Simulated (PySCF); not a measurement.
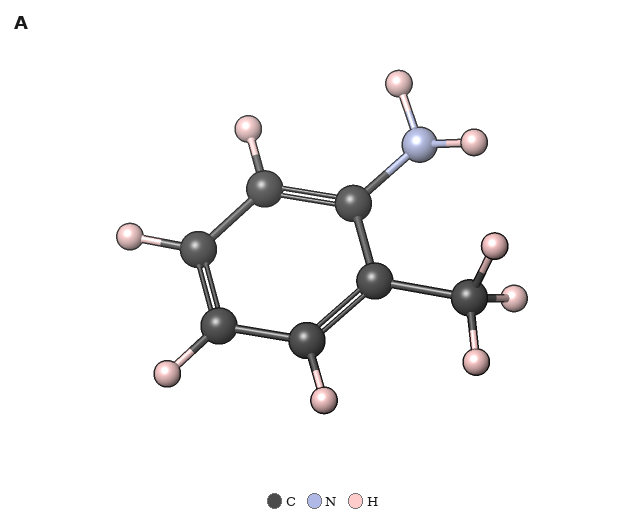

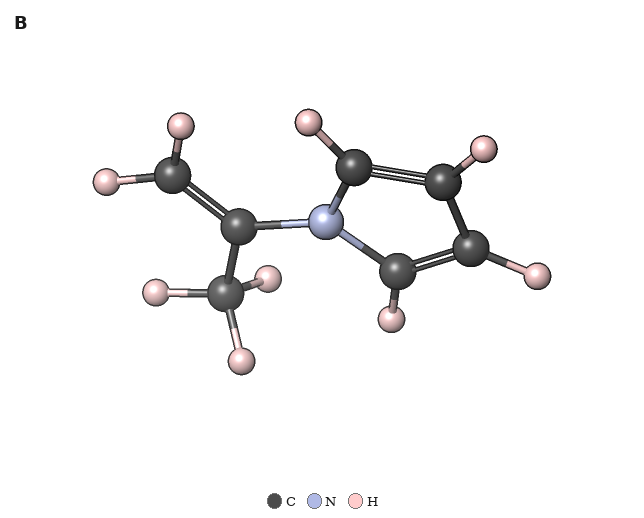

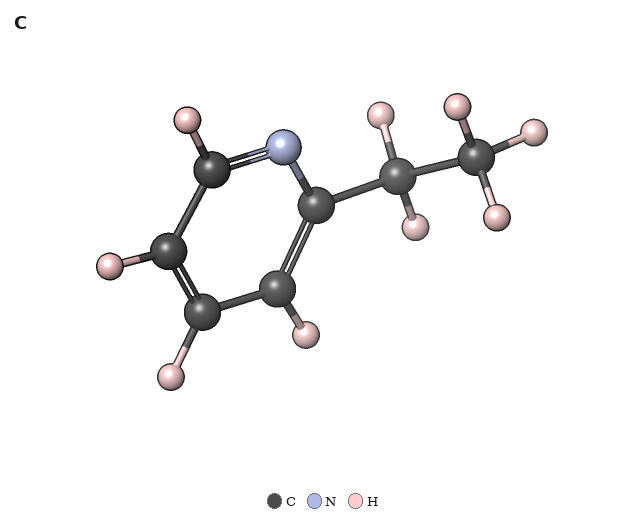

3 stationary structures of one formula. Geometries: PBE0-D3(BJ)/def2-SVP. Electronic energies: PBE0-D3(BJ)/def2-SVP (PySCF 2.14.0), without zero-point energy. No frequency run is at hand to confirm each as a minimum. Each is one conformer, not always the lowest.

> Are they conformers, stereoisomers or constitutional isomers?

They are constitutional isomers of C7H9N: A `Cc1ccccc1N`, B `C=C(C)n1cccc1`, C `CCc1ccccn1`.

> Which structure is the most stable?

A is lowest; C lies 6.5 kcal/mol above it, B lies 26.9 kcal/mol above it.

Cost: 3 timed runs behind this (PBE0-D3(BJ)/def2-SVP geometry optimisation; inputs of 17 atoms) took 52 s to 2.1 min of wall time each, on one thread (processor not recorded).
